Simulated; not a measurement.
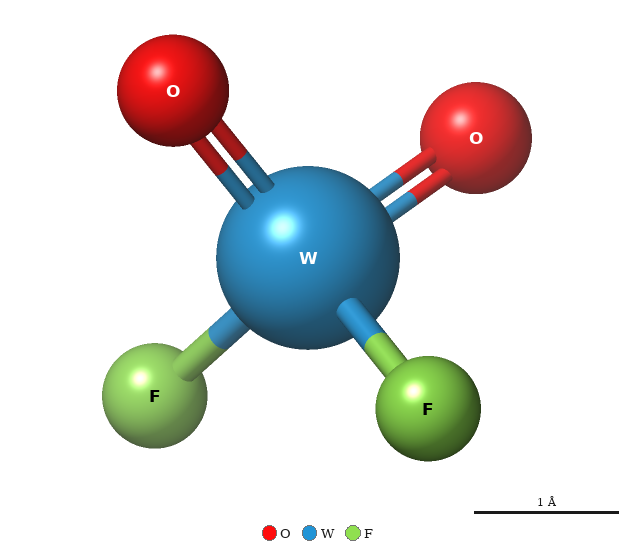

Starting geometry of the run.

The calculation was set up as follows.

```yaml
crystal:
  periodic: [false, false, false]
  atoms:
    - {symbol: O, position_ang: [-0.737266, -0.522476, 1.424744]}
    - {symbol: W, position_ang: [0.010863, -0.016216, -0.006706]}
    - {symbol: O, position_ang: [1.518594, -0.783177, -0.066382]}
    - {symbol: F, position_ang: [-1.006562, -0.566459, -1.449723]}
    - {symbol: F, position_ang: [0.264272, 1.814628, 0.056568]}
basis:
  gaussian: {orbitals: def2-SVP}
hamiltonian: {xc: {name: BLYP}}
md: {timestep: 0.5 fs, n_steps: 50, ensemble: nve, temperature: 300, initial_velocities: maxwell_boltzmann, seed: 279}
```

It was started with:

```sh
dft run in.yaml --threads 4 --pin off --events-out ev --progress --plain --max-ram 10444MiB
```

Output (its end):

```
mean field -11351.25585488 eV, -417.1509585093 hartree, gradient 2.1e-5 eV, S^2 0.000000; 1 other end points of the search recorded, 0 dependent functions left out
the calculation of the forces begins
reference -11351.25622490 eV, -417.1509721073 hartree; 24, 24 occupied and 64, 64 virtual orbitals, 889 factors
md step    50: t =    25.00 fs  T =   297.6 K  F+E_penalty+E_count = -11351.25585488 eV  E_kin = 0.115393 eV  conserved = -11351.14046225 eV  (32 SCF iters)
Total energy: -11351.25622490 eV, -417.1509721073 hartree
Atom 0 at    -0.719172    -0.621203     1.409159 Å, force    -0.756605    -0.121667     1.214950 eV/Å
Atom 1 at     0.010221    -0.012005     0.001482 Å, force     0.623880     0.894956    -1.955397 eV/Å
Atom 2 at     1.535830    -0.828438    -0.026856 Å, force    -0.225226     0.294740    -0.208659 eV/Å
Atom 3 at    -1.048869    -0.574430    -1.487246 Å, force     0.539131     0.189516     0.686601 eV/Å
Atom 4 at     0.283041     1.903102    -0.005301 Å, force    -0.181181    -1.257545     0.262504 eV/Å
Dipole moment:    -0.127361     0.193628    -0.142378 e Å
```

The calculation finished and met its thresholds.

Run time: the calculation behind this (5 atoms in its input) took 43 s of wall time on 4 threads of Arm Neoverse V1. The host was shared, and the program was a development build.
